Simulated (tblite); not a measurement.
# CH2Cl2GaN (SMILES C=[N][Ga]([Cl])[Cl]): GFN2-xTB

Aim: the electrostatic solvation energy at fixed shape (ddPCM, ε = 8.93) of CH2Cl2GaN at GFN2-xTB, from 2 runs. Input form: a Python script.

The calculation is run with tblite 0.8.0.

6 further runs of the same task are left out: 1 that didn't finish, 5 set aside as unsound or not needed.

**1. The molecule**

The species is CH2Cl2GaN (7 atoms), meant as a singlet with charge 0. SMILES: `C=[N][Ga]([Cl])[Cl]`. The shape comes from GFN2-xTB, which is rough for such elements, and wasn't checked as a minimum.

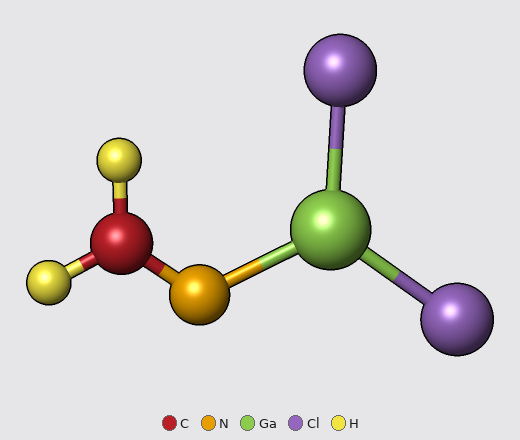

Viewed from a chosen angle; carbon red, nitrogen amber, gallium green, chlorine purple, hydrogen yellow.

**2. A calculation of the kind “dissociation” at GFN2-xTB**

Input file xtb_job.py:

```python
"""GFN2-xTB bond snapping energies"""
import json
import numpy as np
from tblite.interface import Calculator

symbols = ["C", "N", "Ga", "Cl", "Cl", "H", "H"]
numbers = np.array([6, 7, 31, 17, 17, 1, 1])
positions = np.array([  # bohr
    [0.445938, 0.796652, 2.616099],
    [-0.614085, -0.956164, 1.425402],
    [-0.574552, -0.998323, -2.226834],
    [-2.373534, -3.957710, -4.089027],
    [1.278778, 1.950386, -4.172421],
    [0.387866, 0.758139, 4.676278],
    [1.449590, 2.407020, 1.770503],
])

def run(atoms, charge, uhf):
    calculator = Calculator("GFN2-xTB", numbers[atoms], positions[atoms], charge=charge, uhf=uhf)
    calculator.set("verbosity", 0)
    return calculator.singlepoint()

res = run(list(range(len(numbers))), 0, 0)
a, b = [1, 2, 3, 4], [0, 5, 6]  # atoms on either side of the bond
channels = [[0, 0, 0, 0], [1, 1, -1, 1], [-1, 1, 1, 1]]  # charge and unpaired electrons of a, then of b
print(f"whole molecule: E = {res.get('energy'):.8f} Eh")
print("fragment a:", " ".join(symbols[i] for i in a), "  fragment b:", " ".join(symbols[i] for i in b))
de = []
for qa, na, qb, nb in channels:
    ea, eb = run(a, qa, na).get("energy"), run(b, qb, nb).get("energy")
    de.append(float(ea + eb - res.get("energy")))
    print(f"a({qa:+d}, {na}) + b({qb:+d}, {nb}): E(a) = {ea:.6f}, E(b) = {eb:.6f} Eh, snapping energy {de[-1] * 627.5095:.3f} kcal/mol")
out = {k: np.asarray(res.get(k)).tolist() for k in ("energy", "gradient", "charges", "dipole", "orbital-energies", "orbital-occupations")}
out.update(symbols=symbols, positions=(positions * 0.529177210903).tolist(), snap=de)
json.dump(out, open("results.json", "w"))
```

Launch:

```sh
$ python xtb_job.py
```

Output:

```text
whole molecule: E = -16.47628270 Eh
fragment a: N Ga Cl Cl   fragment b: C H H
a(+0, 0) + b(+0, 0): E(a) = -13.162804, E(b) = -2.965755 Eh, snapping energy 218.200 kcal/mol
a(+1, 1) + b(-1, 1): E(a) = -12.600363, E(b) = -3.101786 Eh, snapping energy 485.776 kcal/mol
a(-1, 1) + b(+1, 1): E(a) = -13.478494, E(b) = -2.354111 Eh, snapping energy 403.914 kcal/mol
```

Run time: 0.39 s. Hardware: 1 thread of Intel Xeon at 2.50GHz (Skylake/Cascade Lake), shared host.

**3. A calculation of the kind “dissociation” at GFN2-xTB (ddPCM ε = 8.93)**

Input file job.py:

```python
import json
import numpy as np
from tblite.interface import Calculator
from tblite.interface import symbols_to_numbers

geometry = """
C      0.235980     0.421570     1.384380
N     -0.324960    -0.505980     0.754290
Ga    -0.304040    -0.528290    -1.178390
Cl    -1.256020    -2.094330    -2.163820
Cl     0.676700     1.032100    -2.207950
H      0.205250     0.401190     2.474580
H      0.767090     1.273740     0.936910
"""
lines = [l.split() for l in geometry.strip().splitlines()]
symbols = [l[0] for l in lines]
numbers = np.array(symbols_to_numbers(symbols))
positions = np.array([l[1:4] for l in lines], float) / 0.529177210903

def run(atoms, charge, uhf):
    calculator = Calculator("GFN2-xTB", numbers[atoms], positions[atoms], charge=charge, uhf=uhf)
    calculator.set("verbosity", 0)
    calculator.add("ddX-solvation", 8.93, "pcm")
    return calculator.singlepoint()

res = run(list(range(len(numbers))), 0, 0)
a, b = [0, 1, 2, 4, 5, 6], [3]  # atoms on either side of the bond
channels = [[0, 1, 0, 1], [1, 0, -1, 0], [-1, 0, 1, 0]]  # charge and unpaired electrons of a, then of b
print(f"whole molecule: E = {res.get('energy'):.8f} Eh")
print("fragment a:", " ".join(symbols[i] for i in a), "  fragment b:", " ".join(symbols[i] for i in b))
de = []
for qa, na, qb, nb in channels:
    ea, eb = run(a, qa, na).get("energy"), run(b, qb, nb).get("energy")
    de.append(float(ea + eb - res.get("energy")))
    print(f"a({qa:+d}, {na}) + b({qb:+d}, {nb}): E(a) = {ea:.6f}, E(b) = {eb:.6f} Eh, snapping energy {de[-1] * 627.5095:.3f} kcal/mol")
out = {k: np.asarray(res.get(k)).tolist() for k in ("energy", "gradient", "charges", "dipole", "orbital-energies", "orbital-occupations")}
out.update(symbols=symbols, positions=(positions * 0.529177210903).tolist(), snap=de)
json.dump(out, open("results.json", "w"))
```

Launch:

```sh
$ python job.py
```

Output:

```text
whole molecule: E = -16.47902190 Eh
fragment a: C N Ga Cl H H   fragment b: Cl
a(+0, 1) + b(+0, 1): E(a) = -11.835910, E(b) = -4.482525 Eh, snapping energy 100.770 kcal/mol
a(+1, 0) + b(-1, 0): E(a) = -11.452611, E(b) = -4.899748 Eh, snapping energy 79.482 kcal/mol
a(-1, 0) + b(+1, 0): E(a) = -12.147066, E(b) = -3.922023 Eh, snapping energy 257.237 kcal/mol
```

It took 3.9 s on 1 thread of Intel Xeon at 2.50GHz (Skylake/Cascade Lake), shared host.

**4. Outcome**

At GFN2-xTB:

| quantity | value |
| --- | --- |
| gas phase: total energy | -16.47628 Eh |
| gas phase: dipole moment | 2.53 D |
| gas phase: HOMO energy | -10.88 eV |
| gas phase: LUMO energy | -8.02 eV |
| gas phase: HOMO–LUMO gap | 2.86 eV |
| gas phase: largest force on an atom | 0.027 eV/Å |
| ddPCM, ε = 8.93: total energy | -16.47902 Eh |
| ddPCM, ε = 8.93: dipole moment | 3.21 D |
| ddPCM, ε = 8.93: HOMO energy | -10.84 eV |
| ddPCM, ε = 8.93: LUMO energy | -7.92 eV |
| ddPCM, ε = 8.93: HOMO–LUMO gap | 2.92 eV |
| ddPCM, ε = 8.93: largest force on an atom | 0.234 eV/Å |
| energy change from gas to solvent at fixed shape | -0.075 eV |

**Reading.** The solvent model (ddPCM, ε = 8.93) lowers the energy by 0.07 eV (−7.2 kJ/mol) at the same shape. It holds the electrostatic part alone, without cavity or dispersion terms.
